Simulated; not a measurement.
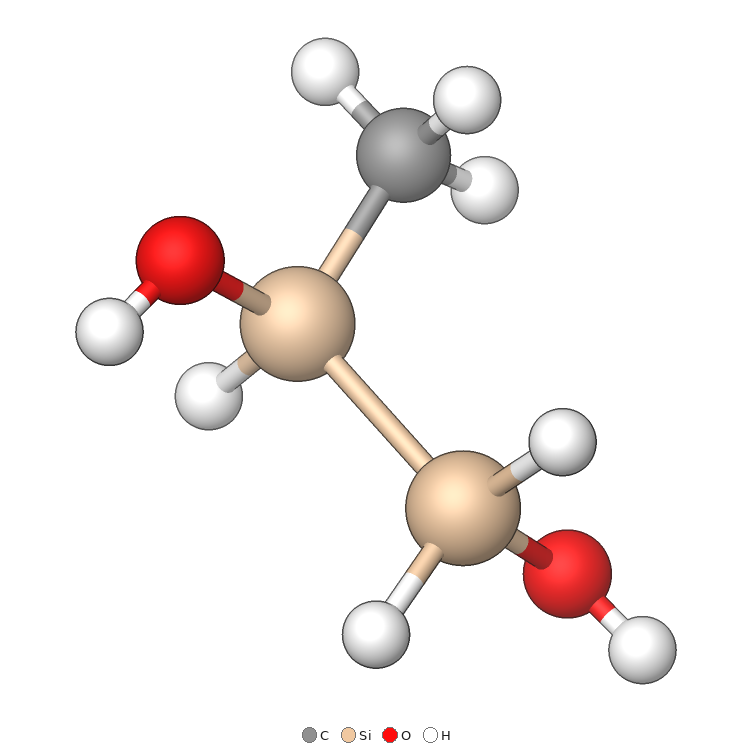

Computed geometry: PBE0-D4/def2-TZVP optimisation. No frequency run is at hand to confirm it as a minimum.

Draw it as a skeletal formula.

SMILES: C[Si@H](O)[SiH2]O

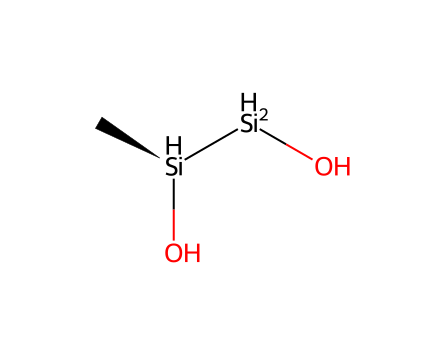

Cost: the PBE0-D4/def2-TZVP relaxation behind this took 13 s (wall time) on one NVIDIA H100 GPU, with 2 threads of AMD EPYC 7R13. Shared host and GPU; development build.
